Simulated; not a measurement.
## BHCl: geometry relaxation

System: BHCl, multiplicity 2.
Method: PBE0/def2-SVP, UKS.

Figures and captions count atoms from 1; the log counts them from 0 in places.

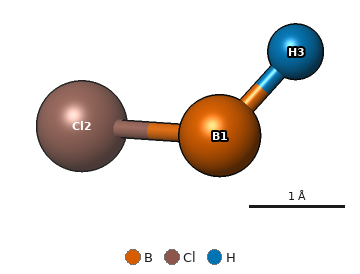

The structure as given in the input (ball-and-stick view, seen at an oblique angle; atoms are numbered from 1 in the order of the input).

**Input file**
```yaml
crystal:
  periodic: [false, false, false]
  atoms:
    - {symbol: B, position_ang: [-0.261100, -0.415200, 1.248200]}
    - {symbol: Cl, position_ang: [-1.495300, -1.314500, 2.144800]}
    - {symbol: H, position_ang: [0.681600, 0.014200, 1.838200]}
basis:
  gaussian: {orbitals: def2-SVP}
total_charge: 0
magnetization: {spin_polarized: true, initial_magnetization: 1}
hamiltonian: {xc: pbe0}
relax: {}
```

Launched with:
```bash
dft run input.yaml --threads 1 --pin off --max-ram 3480MiB --events-out events.jsonl --progress --plain --runs-dir runs
```

**Log**
```
The last accepted step is kept in runs//last_step.txt (removed where the run ends without a failure and the disk answers)
Functional definition: PBE0
  name "PBE0"
  parameter a = 0.25
  parameter kappa = 0.804
  parameter beta = 0.06672455060314922
  exchange = (1 - a)*pbe_x(kappa = kappa, mu = beta*pi^2/3) + a*exact_x
  correlation = pbe_c(beta = beta)
388 factors; integrals over basis functions are off by at most 4.0e-4 eV
mean field evaluation 1: about -13203.6370 eV, gradient 6.1e0 eV
mean field evaluation 2: about -13203.8146 eV, gradient 5.2e0 eV
mean field evaluation 4: about -13204.0026 eV, gradient 3.2e-1 eV
mean field evaluation 8: about -13204.0257 eV, gradient 6.4e-3 eV
mean field evaluation 16: about -13204.0257 eV, gradient 1.5e-5 eV
mean field -13204.02573174 eV, -485.2389956314 hartree, gradient 1.5e-5 eV, S^2 0.752271; 0 other end points of the search recorded, 0 dependent functions left out
the calculation of the forces begins
reference -13204.02574975 eV, -485.2389962931 hartree; 12, 11 occupied and 25, 26 virtual orbitals, 388 factors
relax step   1: F+E_penalty+E_count = -13204.02573174 eV  Δ(F+E_penalty+E_count) = +0.000e0 eV  max|allowed force component| = 1.075e0 eV/Å  Δτ_max = 0.0000 Å  (29 SCF iters, accepted)
these checks for a lower state are left out or cut short: starts, cluster_reference, orbital_swaps, neighbouring_geometries, increment
388 factors; integrals over basis functions are off by at most 4.3e-4 eV
mean field -13204.05579744 eV, -485.2401005253 hartree, gradient 1.1e-5 eV, S^2 0.752208; 0 other end points of the search recorded, 0 dependent functions left out
the calculation of the forces begins
reference -13204.05581549 eV, -485.2401011887 hartree; 12, 11 occupied and 25, 26 virtual orbitals, 388 factors
relax step   2: F+E_penalty+E_count = -13204.05579744 eV  Δ(F+E_penalty+E_count) = -3.007e-2 eV  max|allowed force component| = 5.405e-1 eV/Å  Δτ_max = 0.0264 Å  (33 SCF iters, accepted)
these checks for a lower state are left out or cut short: starts, cluster_reference, orbital_swaps, neighbouring_geometries, increment
388 factors; integrals over basis functions are off by at most 4.4e-4 eV
mean field evaluation 32: about -13204.0663 eV, gradient 1.2e-5 eV
mean field -13204.06627306 eV, -485.2404854973 hartree, gradient 1.2e-5 eV, S^2 0.752163; 0 other end points of the search recorded, 0 dependent functions left out
the calculation of the forces begins
reference -13204.06629113 eV, -485.2404861615 hartree; 12, 11 occupied and 25, 26 virtual orbitals, 388 factors
relax step   3: F+E_penalty+E_count = -13204.06627306 eV  Δ(F+E_penalty+E_count) = -1.048e-2 eV  max|allowed force component| = 1.294e-1 eV/Å  Δτ_max = 0.0188 Å  (32 SCF iters, accepted)
these checks for a lower state are left out or cut short: starts, cluster_reference, orbital_swaps, neighbouring_geometries, increment
388 factors; integrals over basis functions are off by at most 4.4e-4 eV
mean field -13204.06671748 eV, -485.2405018296 hartree, gradient 1.2e-5 eV, S^2 0.752165; 0 other end points of the search recorded, 0 dependent functions left out
the calculation of the forces begins
reference -13204.06673556 eV, -485.2405024940 hartree; 12, 11 occupied and 25, 26 virtual orbitals, 388 factors
relax step   4: F+E_penalty+E_count = -13204.06671748 eV  Δ(F+E_penalty+E_count) = -4.444e-4 eV  max|allowed force component| = 7.936e-2 eV/Å  Δτ_max = 0.0068 Å  (27 SCF iters, accepted)
these checks for a lower state are left out or cut short: starts, cluster_reference, orbital_swaps, neighbouring_geometries, increment
388 factors; integrals over basis functions are off by at most 4.4e-4 eV
mean field -13204.06689640 eV, -485.2405084046 hartree, gradient 1.2e-5 eV, S^2 0.752166; 0 other end points of the search recorded, 0 dependent functions left out
the calculation of the forces begins
reference -13204.06691448 eV, -485.2405090691 hartree; 12, 11 occupied and 25, 26 virtual orbitals, 388 factors
relax step   5: F+E_penalty+E_count = -13204.06689640 eV  Δ(F+E_penalty+E_count) = -1.789e-4 eV  max|allowed force component| = 2.840e-3 eV/Å  Δτ_max = 0.0026 Å  (25 SCF iters, accepted)
```

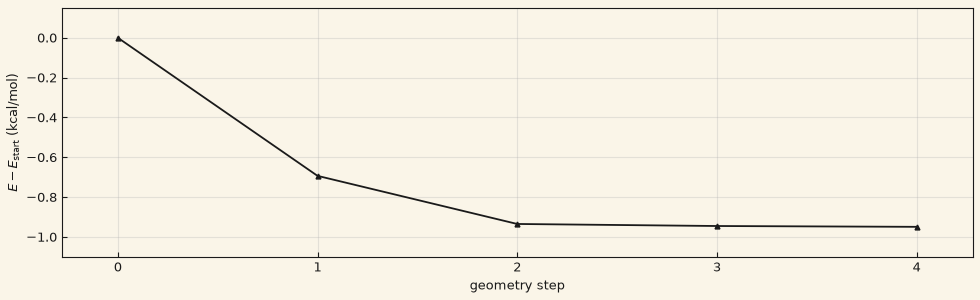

Progress of the relaxation, step by step (the first geometry is step 0 here and step 1 in the log).

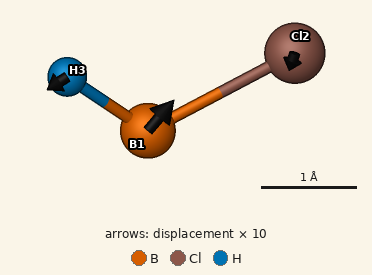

The starting structure with the displacements as black arrows, magnified 10 times (ball-and-stick view, seen at a tilt). The two geometries are laid on each other by the best rigid fit. Over 4 geometry steps the energy falls by 0.95 kcal/mol. The largest force component goes from 1.1 to 0.0028 eV/Å. The atom that moves furthest after the best rigid fit is B1 (0.044 Å). Largest moves by element: B 0.044 Å, H 0.026 Å, Cl 0.021 Å. Among the contacts that change: B1–Cl2 1.771 → 1.719 Å, B1–H3 1.192 → 1.207 Å. Among the angles that change: Cl2–B1–H3 118.9° → 123.3°. (Atoms are counted from 1 in the order of the input.)

```
388 factors; integrals over basis functions are off by at most 4.4e-4 eV
mean field -13204.06689640 eV, -485.2405084046 hartree, gradient 1.2e-5 eV, S^2 0.752166; 1 other end points of the search recorded, 0 dependent functions left out
the calculation of the forces begins
reference -13204.06691448 eV, -485.2405090691 hartree; 12, 11 occupied and 25, 26 virtual orbitals, 388 factors
Total energy: -13204.06691448 eV, -485.2405090691 hartree
Atom 0 at    -0.278721    -0.432674     1.283945 Å, force    -0.001245    -0.000151    -0.002840 eV/Å
Atom 1 at    -1.494493    -1.309882     2.124263 Å, force    -0.001398    -0.001046     0.001151 eV/Å
Atom 2 at     0.698414     0.027056     1.822993 Å, force     0.002643     0.001197     0.001688 eV/Å
Dipole moment:     0.034674    -0.001053     0.105107 e Å
```

**Trajectory as extended XYZ (Å, eV, eV/Å), 5 frames, from step=1 to step=5**
```
3
Properties=species:S:1:pos:R:3:forces:R:3 step=1 energy=-13204.02573
B    -0.2611   -0.4152    1.2482   -1.0753  -0.7518   0.6239
Cl   -1.4953   -1.3145    2.1448    0.7009   0.5412  -0.6603
H     0.6816    0.0142    1.8382    0.3744   0.2105   0.0364
3
Properties=species:S:1:pos:R:3:forces:R:3 step=2 energy=-13204.05580
B    -0.2703   -0.4251    1.2709   -0.5405  -0.3880   0.3637
Cl   -1.5027   -1.3164    2.1333    0.4721   0.3479  -0.3623
H     0.6981    0.0261    1.8270    0.0684   0.0401  -0.0014
3
Properties=species:S:1:pos:R:3:forces:R:3 step=3 energy=-13204.06627
B    -0.2806   -0.4334    1.2822    0.1169   0.0782  -0.0501
Cl   -1.4894   -1.3069    2.1239   -0.1294  -0.0893   0.0691
H     0.6952    0.0248    1.8251    0.0125   0.0111  -0.0190
3
Properties=species:S:1:pos:R:3:forces:R:3 step=4 energy=-13204.06672
B    -0.2774   -0.4323    1.2862   -0.0794  -0.0370  -0.0454
Cl   -1.4954   -1.3103    2.1237    0.0172   0.0103  -0.0015
H     0.6979    0.0271    1.8213    0.0621   0.0267   0.0470
3
Properties=species:S:1:pos:R:3:forces:R:3 step=5 energy=-13204.06690
B    -0.2787   -0.4327    1.2839   -0.0012  -0.0002  -0.0028
Cl   -1.4945   -1.3099    2.1243   -0.0014  -0.0010   0.0012
H     0.6984    0.0271    1.8230    0.0026   0.0012   0.0017
```

**Results in brief**

```csv
quantity,value
outcome,converged
total energy,−485.240509 hartree
basis functions,37
largest force,0.003 eV/Å
⟨S²⟩,0.752
SCF solution under orbital rotations,stable
dipole moment,0.53 D
hardware,"1 thread of Arm Neoverse N1, 24 GiB of memory available, shared host"
wall time,9 s
peak memory,0.1 GiB
```
